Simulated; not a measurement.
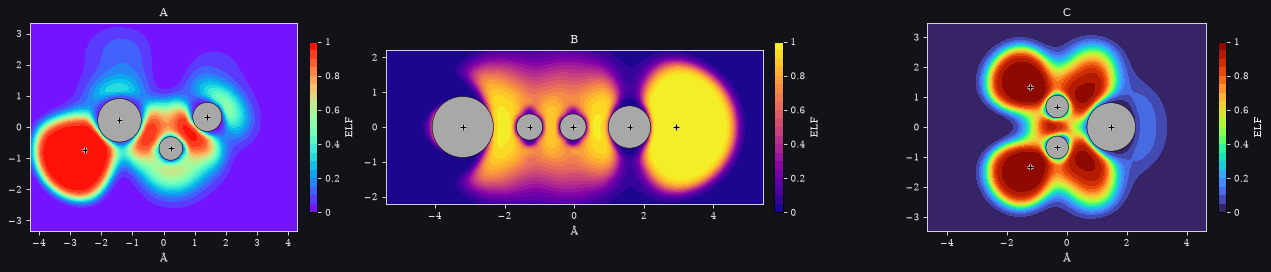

The ELF of 3 systems, each on a plane through atoms (crosses mark nuclei in the plane; grey discs cover the cores).

Theory: isolated molecule in a Gaussian basis; Kohn-Sham density functional theory, functional PBE0.

System 1: CH$_{5}$BCl$_{2}$Si, the plane of atoms B2, C1 and Si5. Geometry: PBE0-D3(BJ)/def2-SVP.

```xyz
10

C    -0.0042    1.6796    0.3198
B    -1.2713    1.3719   -0.5162
Cl   -2.2390   -0.0492   -0.1557
Cl    1.6703    0.9146   -2.3378
Si    1.4458    0.6515   -0.2927
H     0.2940    2.7377    0.2509
H    -0.1165    1.3853    1.3781
H    -1.6290    2.0420   -1.4501
H     2.7077    1.0895    0.3666
H     1.2048   -0.7943   -0.0389
```

System 2: C$_{2}$HBeLi, a plane that holds the molecular axis. Geometry: r2SCAN-D4/def2-SVP.

```tsv
atom	x (Å)	y (Å)	z (Å)
C	0.0000	0.0000	-1.2832
C	0.0000	0.0000	-0.0329
Be	0.0000	0.0000	1.5883
Li	0.0000	0.0000	-3.1990
H	0.0000	0.0000	2.9268
```

System 3: C$_{2}$H$_{3}$AlF (charge −1), the plane of atoms C2, C1 and Al3. Geometry: r2SCAN-D4/def2-SVPD.

```yaml
atoms:
  - { symbol: C, position_ang: [0.1629, 0.3727, -1.6672] }
  - { symbol: C, position_ang: [1.2391, 0.1424, -0.8591] }
  - { symbol: Al, position_ang: [-0.2297, -1.0195, -0.3877] }
  - { symbol: F, position_ang: [-1.2228, -0.7454, 1.0140] }
  - { symbol: H, position_ang: [0.1125, 1.1387, -2.4677] }
  - { symbol: H, position_ang: [2.2018, 0.6916, -0.8986] }
  - { symbol: H, position_ang: [-0.3322, -2.6027, -0.7035] }
```

Match each panel to its system.

Answer. Panel A is system 1, CH$_{5}$BCl$_{2}$Si: the plane holds C, B, Si and H. C–B (1.55 Å): the ELF peaks at about 0.95 between the atoms (localised, covalent bonding). Panel B is system 2, C$_{2}$HBeLi: the plane holds C, Be, Li and H. C–C (1.25 Å): the ELF peaks at about 0.85 between the atoms (a short, multiple covalent bond). Panel C is system 3, C$_{2}$H$_{3}$AlF: the plane holds C, Al and H. C–C (1.37 Å): the ELF peaks at about 0.90 between the atoms (a covalent bond).

Run times: 3 timed runs behind this (inputs of 5 to 10 atoms) took 2.2 to 6 s of wall time each, on 1 to 2 threads of Arm Neoverse V2 or Intel Xeon 6975P-C (Granite Rapids). Launch command of the longest: `dft run input.yaml --threads 2 --pin off --max-ram 4350MiB --events-out events.jsonl --progress --plain --runs-dir runs`. The hosts were shared, and the program was a development build.
